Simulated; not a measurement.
# Ge3H (hydrogen-terminated (001) film, symmetric dihydride, 12 layers): band gap by G0W0 on HSE06, part 2 of 2

Aim: the quasiparticle gap of Ge3H (hydrogen-terminated (001) film, symmetric dihydride, 12 layers), starting from HSE06.

HSE06, then G0W0 on it, plane waves, PAW. Known limits of the many-body steps: finite bands, screening cutoff and k mesh; no spin-orbit coupling in G0W0.

So far. Step 2 (HSE06 levels on the mesh and at listed points): Over mesh and listed points the gap is 1.426 eV, from k = Γ to k = (0.000, 0.500, 0.000). The least direct gap found is 1.432 eV, at k = Γ. The program's warnings for this run: metallic iterate.

In doubt: masses and optical values from hybrid runs of this build are listed as unsure, which bears on the screening that GW takes from such a start.

## 3. G0W0 on the 4×4×1 mesh

G0W0 replaces the xc potential by a self-energy built once from the orbitals of the start. Levels are corrected in the window of bands that the input names, at points of the mesh.

This step: G0W0 on HSE06, plane waves, PAW; PAW set soft_1.

input.yaml reads:

```yaml
crystal:
  lattice:
    - [4.000810168, 0.0, 0.0]
    - [0.0, 4.000810168, 0.0]
    - [0.0, 0.0, 57.9]
  atoms:
    - { symbol: Ge, position: [0.0, 0.0, 0.366173649] }
    - { symbol: Ge, position: [1.0, 0.5, 0.3900647098] }
    - { symbol: Ge, position: [0.5, 0.5, 0.4144551672] }
    - { symbol: Ge, position: [0.5, 1.0, 0.4388543151] }
    - { symbol: Ge, position: [0.0, 0.0, 0.4633043648] }
    - { symbol: Ge, position: [1.0, 0.5, 0.4877660113] }
    - { symbol: Ge, position: [0.5, 0.5, 0.5122339887] }
    - { symbol: Ge, position: [0.5, 1.0, 0.5366956352] }
    - { symbol: Ge, position: [0.0, 0.0, 0.5611456849] }
    - { symbol: Ge, position: [1.0, 0.5, 0.5855448328] }
    - { symbol: Ge, position: [0.5, 0.5, 0.6099352902] }
    - { symbol: Ge, position: [0.5, 1.0, 0.633826351] }
    - { symbol: H, position: [0.3048298095, 1.0, 0.3500164872] }
    - { symbol: H, position: [0.6951701905, 1.0, 0.3500164872] }
    - { symbol: H, position: [0.1951701905, 1.0, 0.6499835128] }
    - { symbol: H, position: [0.8048298095, 0.0, 0.6499835128] }
  periodic: [true, true, false]
kpoints:
  mp_grid: { grid: [4, 4, 1] }
hamiltonian:
  xc: hse06
  pseudopotentials: { kind: paw, paw: { folder: soft_1 } }
scf:
  occupations: { method: fixed }
gw:
  n_empty_bands: 635
  ecut_chi: 45
  qp_bands: [v4, c4]
  qp_kpoints: band_edges
  screening: { model: contour_deformation }
```

Command:

```sh
$ dft run input.yaml --threads 3 --pin off --max-ram 92160MiB --backend cuda --events-out ev --progress --plain --runs-dir out --devices 1 --max-vram 13GiB
```

Numbers of over 12 decimals in the logs are rounded to 6 here.

The log of the run:

```text
GPUs: using 1 of 1 available (devices: 1).
[...]
GPU FFT provider: cuFFT
GPU libraries: cuBLAS 13.8.2, cuFFT 12.4.0, cuSOLVER 12.3.4
Crystal: 16 atoms, lattice volume = 926.775 Å³
Basis set: ecut = 420 eV, 18137 PW (Γ)
Bands: 104, of which v1, the nominal top of the filled ones, is band 86 counted from 1 (85 counted from 0)
Symmetry: 8 space group operations
[...]
k-points: 9 of 16
[...]
GPU buffer pool allocated for 291600 grid points (all kernels)
[...]
SCF iter  11: F=-51601.502984 eV  HF=-51601.502986 eV  |F-HF|=1.54e-6  |Δ(HF+E_count)|=   1.44e-5  Δρ=9.65e-6  dr2=1.89e-6  ethr=8.67e-8  ⟨swp⟩=4.1  Hψ=2265  notcnv=0
SCF 1 stopped early in 11 iterations: F = -51601.502984 eV  dr2 = 1.89e-6
[...]
GPU FFT provider: cuFFT
GPU libraries: cuBLAS 13.8.2, cuFFT 12.4.0, cuSOLVER 12.3.4
[...]
GPU buffer pool allocated for 291600 grid points (all kernels)
[...]
Frozen-core exchange: fock
SCF iter   1: F=—  HF=-51612.411864 eV  |F-HF|=—  |Δ(HF+E_count)|=         —  Δρ=5.05e-3  dr2=7.88e-2  ethr=1.10e-8  ⟨swp⟩=13.8  Hψ=7376  notcnv=0
[...]
SCF iter   8: F=-51612.365264 eV  HF=-51612.365265 eV  |F-HF|=6.92e-7  |Δ(HF+E_count)|=   2.95e-5  Δρ=1.05e-5  dr2=4.00e-6  ethr=3.07e-9  ⟨swp⟩=4.9  Hψ=3205  notcnv=0
SCF 2 stopped early in 8 iterations: F = -51612.365264 eV  dr2 = 4.00e-6
hybrid outer 1: dexx = +6.651e-2 eV, tail = 3.93e-4 eV
GPU FFT provider: cuFFT
GPU libraries: cuBLAS 13.8.2, cuFFT 12.4.0, cuSOLVER 12.3.4
GPU buffer pool allocated for 291600 grid points (all kernels)
[...]
Frozen-core exchange: fock
SCF iter   1: F=—  HF=-51612.366966 eV  |F-HF|=—  |Δ(HF+E_count)|=         —  Δρ=4.72e-5  dr2=8.78e-6  ethr=1.14e-6  ⟨swp⟩=4.0  Hψ=2197  notcnv=0
[...]
SCF iter   4: F=-51612.366977 eV  HF=-51612.366977 eV  |F-HF|=7.98e-8  |Δ(HF+E_count)|=   7.42e-7  Δρ=1.43e-6  dr2=5.34e-8  ethr=1.71e-10  ⟨swp⟩=5.9  Hψ=3017  notcnv=0  defer=1
SCF 3 converged in 4 iterations: F = -51612.366977 eV  dr2 = 5.34e-8
[...]
NSCF: frozen V_eff on 9 k-points
Exchange-term sweep: 0 of 9 (spin, k) points
Exchange-term sweep: 1 of 9 (spin, k) points, by pair densities for want of memory
Exchange-term sweep: 2 of 9 (spin, k) points, by pair densities for want of memory
Exchange-term sweep: 3 of 9 (spin, k) points, by pair densities for want of memory
Exchange-term sweep: 4 of 9 (spin, k) points, by pair densities for want of memory
Exchange-term sweep: 5 of 9 (spin, k) points, by pair densities for want of memory
Exchange-term sweep: 6 of 9 (spin, k) points, by pair densities for want of memory
Exchange-term sweep: 7 of 9 (spin, k) points, by pair densities for want of memory
Exchange-term sweep: 8 of 9 (spin, k) points, by pair densities for want of memory
Exchange-term sweep: 9 of 9 (spin, k) points, by pair densities for want of memory
G₀W₀ screening: q 1/9
[... further progress lines ...]
[...]
Free energy (F): -51612.366978 eV
Frozen-core exchange: fock
[...]
Internal energy: -51612.366978 eV  (E = F + TS)
E sigma→0 (E₀):  -51612.366978 eV
Fermi energy:    -4.714337 eV
[...]
--- Band table (eV; the first three rows and the last of 9) ---
  k-point 0: bands = [... 82 lower, -5.3989, -5.3073, -4.7300, -4.7143, -3.2476, -3.1959, -3.1382, -2.9070, ... 4 higher]
  k-point 1: bands = [... 82 lower, -5.7899, -5.7759, -5.5022, -5.0217, -2.7695, -2.7585, -2.5576, -2.3318, ... 4 higher]
  k-point 2: bands = [... 82 lower, -6.0281, -6.0002, -5.9769, -5.9616, -3.2581, -3.1990, -2.4875, -2.2493, ... 4 higher]
  k-point 8: bands = [... 82 lower, -7.8869, -7.8869, -7.8463, -7.8463, -2.8281, -2.8281, -2.7393, -2.7393, ... 4 higher]
  the weakly bound empty levels are not read free of the cell's end (exact_exchange)
  guard bands above this table: 10 of the run's 104 bands. The solve was not asked for them (output.publish_guard_bands: true or output.eigenvalues: true publishes all)
--- G₀W₀: contour deformation, 6 samples at zero and on the imaginary axis and 2 off it, 16 q-points, 635 empty bands' worth ---
  eigenvalues of the whole cell's RPA ε∞ on this k-mesh (on a slab, of 1 + 4πα/V) = 1.2833, 6.0004, 6.1641; static W/v taken at q = 0 is 0.275777
  bands read: the sum over 721 bands ends inside a degenerate multiplet in 3 slots, whose members it reads at an even weight; the widest, k=6: bands 721 to 722 (counted from 1) at 1/2 each
  gw.qp_kpoints: band_edges: 6 of 9 stored k-points solved, in 1 pass; an edge of the gap read off the rows below is read off those points alone
    valence top: of the k-points left out ik 4 came nearest to being solved in a further pass, in band 86 (counted from 1, as in the quasiparticle table): it holds the edge there only if its correction is more favourable than any solved in that band by at least 1.366 eV; those differ by 0.120 eV
    conduction bottom: of the k-points left out ik 4 came nearest to being solved in a further pass, in band 87 (counted from 1, as in the quasiparticle table): it holds the edge there only if its correction is more favourable than any solved in that band by at least 0.703 eV; those differ by 0.284 eV
    ik  band        ε_KS         Σx   Σc(E_QP)       V_xc       Z   E_QP_lin       E_QP  E_QP is
     0    83     -5.3989   -15.1674     1.3652   -13.9478  0.7707    -5.2537    -5.2533  root
     0    84     -5.3073   -14.9337     0.8511   -14.5102  0.7792    -4.8823    -4.8796  root
     0    85     -4.7300   -15.4219     1.2284   -14.4325  0.7790    -4.4920    -4.4910  root
     0    86     -4.7143   -15.2939     1.1732   -14.3643  0.7792    -4.4718    -4.4708  root
     0    87     -3.2476    -8.2110    -3.2639   -11.6899  0.7833    -3.0317    -3.0326  root
     0    88     -3.1959    -7.1864    -3.3897   -10.6936  0.7834    -3.0782    -3.0786  root
     0    89     -3.1382   -10.2730    -3.1351   -13.8011  0.7828    -2.7420    -2.7451  root
     0    90     -2.9070    -7.2223    -3.3723   -10.7551  0.7799    -2.7460    -2.7465  root
     1    83     -5.7899   -14.7409     1.2119   -13.7803  0.7735    -5.5398    -5.5387  root
     1    84     -5.7759   -14.5577     1.1663   -13.6346  0.7747    -5.5337    -5.5327  root
     1    85     -5.5022   -15.5045     1.5091   -14.1553  0.7706    -5.3428    -5.3423  root
     1    86     -5.0217   -15.4808     1.3336   -14.3674  0.7764    -4.8023    -4.8015  root
     1    87     -2.7695    -9.5132    -3.2340   -13.0984  0.7797    -2.4157    -2.4182  root
     1    88     -2.7585    -9.2280    -3.2294   -12.7715  0.7816    -2.4425    -2.4445  root
     1    89     -2.5576    -7.5067    -3.5087   -11.1759  0.7804    -2.3965    -2.3970  root
     1    90     -2.3318    -7.8985    -3.4780   -11.5995  0.7772    -2.1077    -2.1088  root
     2    83     -6.0281   -15.3338     1.6317   -13.8829  0.7675    -5.8479    -5.8472  root
     2    84     -6.0002   -15.3837     1.6078   -13.9311  0.7651    -5.8455    -5.8450  root
     2    85     -5.9769   -15.3760     1.6259   -13.9406  0.7685    -5.7870    -5.7863  root
     2    86     -5.9616   -15.3964     1.6162   -13.9609  0.7678    -5.7815    -5.7809  root
     2    87     -3.2581    -9.4530    -3.1156   -12.8860  0.7837    -2.9387    -2.9407  root
     2    88     -3.1990    -9.6507    -3.1381   -13.1296  0.7829    -2.8559    -2.8581  root
     2    89     -2.4875    -8.8311    -3.3374   -12.5477  0.7758    -2.1043    -2.1083  root
     2    90     -2.2493    -8.9967    -3.4363   -12.8075  0.7741    -1.8701    -1.8749  root
     3    83     -5.7944   -14.6128     1.1926   -13.6569  0.7742    -5.5586    -5.5577  root
     3    84     -5.6239   -15.0983     1.2970   -14.0436  0.7746    -5.3827    -5.3817  root
     3    85     -5.4228   -15.3644     1.4224   -14.1041  0.7708    -5.2612    -5.2607  root
     3    86     -4.9953   -15.4375     1.3047   -14.3535  0.7765    -4.7754    -4.7746  root
     3    87     -2.8719    -9.2052    -3.1796   -12.7057  0.7812    -2.5489    -2.5510  root
     3    88     -2.6150    -7.5265    -3.4382   -11.1536  0.7801    -2.4253    -2.4261  root
     3    89     -2.5932    -9.5127    -3.2243   -13.0702  0.7798    -2.2576    -2.2599  root
     3    90     -2.3513    -7.7873    -3.4754   -11.4782  0.7768    -2.1348    -2.1358  root
     6    83     -5.9890   -15.3829     1.6223   -13.9347  0.7673    -5.8154    -5.8148  root
     6    84     -5.9890   -15.3829     1.6223   -13.9347  0.7673    -5.8154    -5.8148  root
     6    85     -5.9278   -15.4909     1.6044   -14.0102  0.7646    -5.8044    -5.8041  root
     6    86     -5.9278   -15.4909     1.6044   -14.0102  0.7646    -5.8044    -5.8041  root
     6    87     -3.2093    -9.6454    -3.0922   -13.0669  0.7826    -2.8780    -2.8801  root
     6    88     -3.2093    -9.6454    -3.0922   -13.0669  0.7826    -2.8780    -2.8801  root
     6    89     -2.3249    -9.0782    -3.3619   -12.8291  0.7740    -1.9312    -1.9359  root
     6    90     -2.3249    -9.0782    -3.3619   -12.8291  0.7740    -1.9312    -1.9359  root
     8    83     -7.8869   -15.0772     2.0887   -13.1344  0.7477    -7.7418    -7.7411  root
     8    84     -7.8869   -15.0772     2.0887   -13.1344  0.7477    -7.7418    -7.7411  root
     8    85     -7.8463   -14.8257     2.0019   -12.9929  0.7471    -7.6780    -7.6772  root
     8    86     -7.8463   -14.8257     2.0019   -12.9929  0.7471    -7.6780    -7.6772  root
     8    87     -2.8281    -7.1080    -3.3216   -10.4974  0.7848    -2.7603    -2.7604  root
     8    88     -2.8281    -7.1080    -3.3216   -10.4974  0.7848    -2.7603    -2.7604  root
     8    89     -2.7393    -7.1890    -3.3461   -10.6001  0.7850    -2.6742    -2.6743  root
     8    90     -2.7393    -7.1890    -3.3461   -10.6001  0.7850    -2.6742    -2.6743  root
```

It took 7.3 min on 1 × NVIDIA H100 80GB HBM3 (shared by 6 runs) with 3 threads of AMD EPYC 7R13 (Zen 3), shared host; peak memory 5.6 GiB.

Numbers from this step:

```
bands summed                                    : 721
plane waves in the screening matrix             : 587
q-points in the mesh                            : 16
G0W0 gap over the corrected points              : 1.392 eV
k of the valence top                            : 0, 0, 0
k of the conduction bottom                      : 0, 0, 0
starting gap on the mesh                        : 1.456 eV
Z at the valence top                            : 0.7792
Z at the conduction bottom                      : 0.7834
least direct G0W0 gap over the corrected points : 1.392 eV
```

Over 6 of 9 irreducible mesh points the G0W0 gap is 1.392 eV, direct, at k = Γ. The HSE06 gap of this run on the mesh is 1.456 eV. Other states bound it: the two that bound the G0W0 gap lie 1.518 eV apart in HSE06, so state for state the correction is 1.392 − 1.518 = −0.126 eV, while gap against gap it is 1.392 − 1.456 = −0.064 eV. The start of this run differs from the step before in mesh (6×6×1 and 4×4×1). The program's warnings for this run: metallic iterate.

Labels follow the order of the start: v1 is the top filled band, c1 the lowest empty one; levels that stay degenerate share a row, the window can cut a multiplet, doubted levels are not marked in this list, bands outside the window were not corrected, and the list may be a part of the corrected levels. Levels before and after the correction, in eV, zero at the valence-band top of each column:

```csv
,conduction bottom,valence top
HSE06,1.46,0.00
G0W0,1.39,0.00
```

```csv
,level,occupation,energy (eV)
HSE06,Γ v4,2,-0.685
HSE06,Γ v3,2,-0.593
HSE06,Γ v2,2,-0.016
HSE06,Γ v1,2,0.000
HSE06,Γ c1,0,1.467
HSE06,Γ c2,0,1.518
HSE06,Γ c3,0,1.576
HSE06,Γ c4,0,1.807
G0W0,Γ v4,2,-0.783
G0W0,Γ v3,2,-0.409
G0W0,Γ v2,2,-0.020
G0W0,Γ v1,2,0.000
G0W0,Γ c1,0,1.438
G0W0,Γ c2,0,1.392
G0W0,Γ c3,0,1.726
G0W0,Γ c4,0,1.724
```

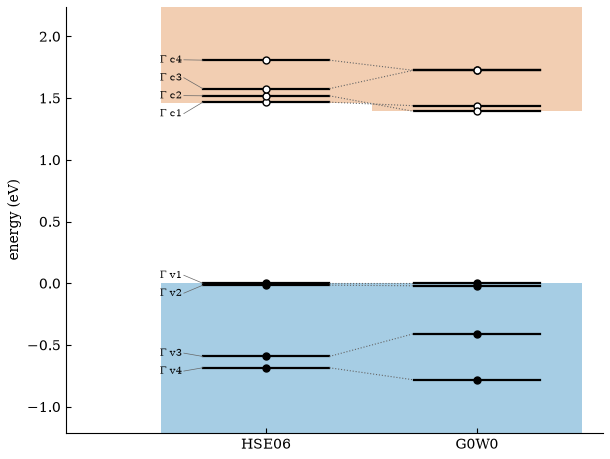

Levels before and after the correction. Shaded: valence and conduction bands. Filled marks are occupied levels, open marks empty ones.

The parts of the quasiparticle energy for the two states that bound the G0W0 gap, in eV on the run's own scale (QP = start + Σx + Σc − Vxc, with Σc at the quasiparticle energy):

```csv
edge,k,band,start,Σx,Σc,Vxc,Z,QP
valence top,Γ,86,−4.714,−15.294,1.173,−14.364,0.779,−4.471
conduction bottom,Γ,88,−3.196,−7.186,−3.390,−10.694,0.783,−3.079
```

For a hybrid start, Vxc holds its share of exact exchange.

## 4. Side by side

Each gap is the least one over the points named; times are wall times on shared hosts, not benchmarks. A G0W0 time includes the run's own self-consistent start. Runs with listed points see these and the mesh alone, so an edge that moves elsewhere is missed.

```csv
level,mesh,"files, cutoff","bands summed, screening",points,gap (eV),valence top,conduction bottom,least direct gap (eV),time
HSE06,6×6×1,"soft_1 PAW, 420 eV",-,mesh and listed points,1.426,Γ,"(0.000, 0.500, 0.000)",1.432,3.9 min
G0W0@HSE06,4×4×1,"soft_1 PAW, 420 eV","721, 45 eV",6 of 9 irreducible mesh points,1.392,Γ,Γ,1.392,7.3 min
```

## 5. Summary of results

| Item | Value |
| --- | --- |
| HSE06 gap over mesh and listed points | 1.426 eV, from k = Γ to k = (0.000, 0.500, 0.000) |
| G0W0@HSE06 gap over 6 of 9 irreducible mesh points | 1.392 eV, direct, at k = Γ |
| GW settings | 4×4×1 mesh, 635 empty bands, screening to 45 eV, PAW set soft_1 files |
| known limits | finite bands, screening cutoff and k mesh; no spin-orbit coupling in G0W0 |

**Reading.** Over 6 of 9 irreducible mesh points the G0W0 gap is 1.392 eV, direct, at k = Γ. The HSE06 gap of this run on the mesh is 1.456 eV. Other states bound it: the two that bound the G0W0 gap lie 1.518 eV apart in HSE06, so state for state the correction is 1.392 − 1.518 = −0.126 eV, while gap against gap it is 1.392 − 1.456 = −0.064 eV. The valence state moves by −4.471 − (−4.714) = +0.243 eV and the conduction state by −3.079 − (−3.196) = +0.117 eV, on the run's own scale; how far single levels stand from their limit in bands is not shown. Both edges that HSE06 shows over mesh and listed points lie at k points where levels were corrected. G0W0 has the conduction bottom at another k point than that. Levels at other points were not corrected, so a lower G0W0 gap elsewhere in the zone is not ruled out. No second run with other bands and screening cutoff is shown, so the distance to the basis limit is not known. On another start, G0W0@PBEsol runs of this series (4×4×1 mesh, soft_1 PAW; not shown as steps) give 0.964 eV with 638 bands and 41 eV and 1.097 eV with 1452 bands and 75 eV. G0W0 on other starts in this series, not shown as steps and not all at these settings: 0.964 eV on PBEsol (4×4×1, soft_1 PAW, 638 bands, 41 eV). Two runs of this series at another level, not shown as steps, test spin-orbit coupling. PBEsol+SOC against PBEsol: 0.584 − 0.663 = −0.079 eV, with the same mesh, set of files (read in its fully relativistic form for the spin-orbit run) and cutoff, and both edges at the same k points. The spin-orbit run sees mesh and listed points alone, so its gap is an upper bound: the coupling can move an edge off these points, and the change over the zone, its sign included where it is small, is not known. What spin-orbit coupling does to the G0W0 levels was not computed, so no sum with the G0W0 gap is formed. For the G0W0 step: the program's warnings for this run: metallic iterate. The G0W0 runs are scalar-relativistic. No pair of G0W0 runs that differ in the mesh alone is shown (4×4×1 is a supercell whose nearest images lie 16 Å apart), so the error from the mesh is not known here. G0W0 is shown with one set of atomic data (soft_1 PAW), so the error from the files is not known here.

[Paths, hosts, dates, memory and timing lines, banners, echoed tables and standing remarks are left out of the program output.]

[Logs are printed without paths, hosts, clocks, repeated set-up lines and the standing remarks that a program may print on its own settings, such as how far it seeks lower states.]

[Runs of the session that timed out or met a known fault of the program may be left out.]

[Cells called generated may have been cut or substituted from an entry of the Crystallography Open Database or the Materials Project.]

[Hosts, paths, dates, database ids (printed as entryN), source tags and the programs' standing remarks are cut or masked in the printed files.]
